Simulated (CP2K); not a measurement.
# C 1s spectrum of aniline

Aniline (C₆H₇N) as a free molecule: its C 1s excitations, computed by linear-response time-dependent DFT in CP2K (PBE with 45 % exact exchange, aug-cc-pVDZ basis) at a relaxed geometry; the core level is corrected by the GW2X method. Each line is drawn as a Gaussian of 0.5 eV full width. Dashed lines mark the ionisation thresholds.

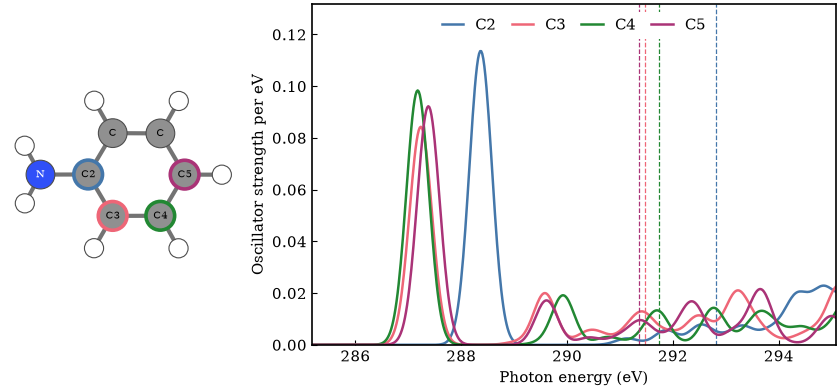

The first maxima lie at 287.2 eV for C4 (bonded to two C and H), 287.2 eV for C3 (bonded to two C and H), 287.4 eV for C5 (bonded to two C and H) and 288.4 eV for C2 (bonded to two C and N). The level of C2 is the deepest: its ionisation energy, 292.8 eV, exceeds that of C5 by 1.5 eV. C3 and C4 stand for several atoms each with the same bonds; the curves are for one atom. C 1s lines computed in this way lie anywhere from about right to 2.5 eV too high, depending on the molecule; vibrations are left out. Lines above the threshold stand for a continuum and depend on the basis set.

Run time: 35 s on 4 threads of Arm Neoverse V1, shared host (CP2K, core-level spectrum, PBEh(45%), all-electron, C6H7N, 14 atoms, basis aug-cc-pVDZ).
